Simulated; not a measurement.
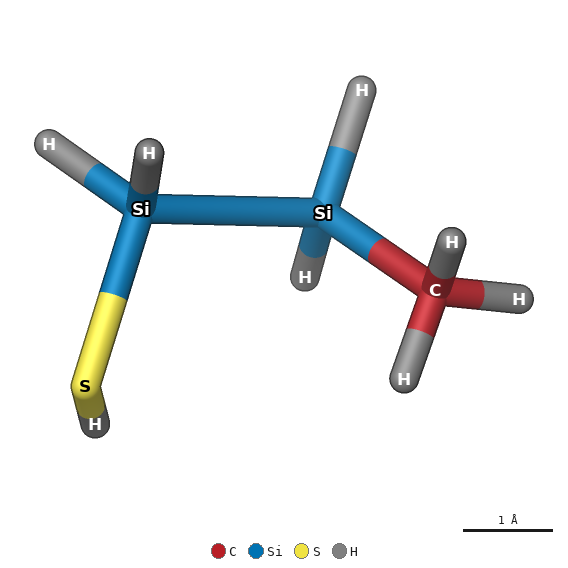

Starting geometry of the run.

The calculation was set up as follows.

```yaml
crystal:
  periodic: [false, false, false]
  atoms:
    - {symbol: C, position_ang: [-0.887216, 1.613750, -0.214571]}
    - {symbol: Si, position_ang: [-0.247604, 0.308632, 0.967625]}
    - {symbol: Si, position_ang: [1.292735, -1.081581, -0.111393]}
    - {symbol: S, position_ang: [0.353271, -1.994150, -1.817334]}
    - {symbol: H, position_ang: [-0.079586, 2.278104, -0.529257]}
    - {symbol: H, position_ang: [-1.665070, 2.218975, 0.255759]}
    - {symbol: H, position_ang: [-1.306133, 1.143130, -1.106526]}
    - {symbol: H, position_ang: [-1.365276, -0.558189, 1.442415]}
    - {symbol: H, position_ang: [0.378926, 0.933020, 2.168003]}
    - {symbol: H, position_ang: [2.417554, -0.309070, -0.703404]}
    - {symbol: H, position_ang: [1.864103, -2.109188, 0.802615]}
    - {symbol: H, position_ang: [-0.678705, -2.498735, -1.119831]}
basis:
  gaussian: {orbitals: def2-SVP}
hamiltonian: {xc: {name: r2SCAN}}
md: {timestep: 0.5 fs, n_steps: 30, ensemble: nvt_langevin, temperature: 500, initial_velocities: maxwell_boltzmann, friction: 0.01, seed: 635}
```

Command:

```sh
dft run in.yaml --threads 4 --pin off --events-out ev --progress --plain --max-ram 10444MiB
```

Result (its end):

```
mean field -27746.49310800 eV, -1019.6648144706 hartree, gradient 1.5e-5 eV, S^2 0.000000; 1 other end points of the search recorded, 0 dependent functions left out
the calculation of the forces begins
reference -27746.49311898 eV, -1019.6648148740 hartree; 29, 29 occupied and 79, 79 virtual orbitals, 1219 factors
md step    30: t =    15.00 fs  T =   265.2 K  F+E_penalty+E_count = -27746.49310800 eV  E_kin = 0.411286 eV  (30 SCF iters)
Total energy: -27746.49311898 eV, -1019.6648148740 hartree
Atom 0 at    -0.816761     1.633616    -0.160975 Å, force    -0.613824    -0.264230    -0.473630 eV/Å
Atom 1 at    -0.243214     0.278825     1.062963 Å, force     0.321605     0.955237    -1.347545 eV/Å
Atom 2 at     1.313573    -1.045898    -0.206371 Å, force     0.560423     0.125394     1.149965 eV/Å
Atom 3 at     0.316616    -2.039293    -1.871143 Å, force     0.431115     0.271393     0.378908 eV/Å
Atom 4 at     0.009289     2.286281    -0.547438 Å, force    -0.517848    -0.465863     0.181144 eV/Å
Atom 5 at    -1.561314     2.267166     0.354860 Å, force     0.093805     0.137396    -0.127203 eV/Å
Atom 6 at    -1.382972     1.140520    -1.027626 Å, force     0.875638     0.569346     0.850977 eV/Å
Atom 7 at    -1.405715    -0.598176     1.259635 Å, force    -0.355962    -0.442082     0.225964 eV/Å
Atom 8 at     0.116021     0.914614     2.389799 Å, force     0.232491    -0.352241    -0.295487 eV/Å
Atom 9 at     2.609460    -0.449680    -0.729683 Å, force    -0.591459     0.070057    -0.032090 eV/Å
Atom 10 at     1.820060    -1.871548     0.965745 Å, force    -0.045784    -0.455350    -0.563228 eV/Å
Atom 11 at    -0.783511    -2.186241    -1.119862 Å, force    -0.390198    -0.149058     0.052226 eV/Å
Dipole moment:    -0.158931     0.162982     0.132763 e Å
```

Self-consistency was reached.

Cost: a run of the calculation behind this (12 atoms in its input) took 70 s on 4 threads of Arm Neoverse V1. The host was shared with other jobs. The program was a development build.
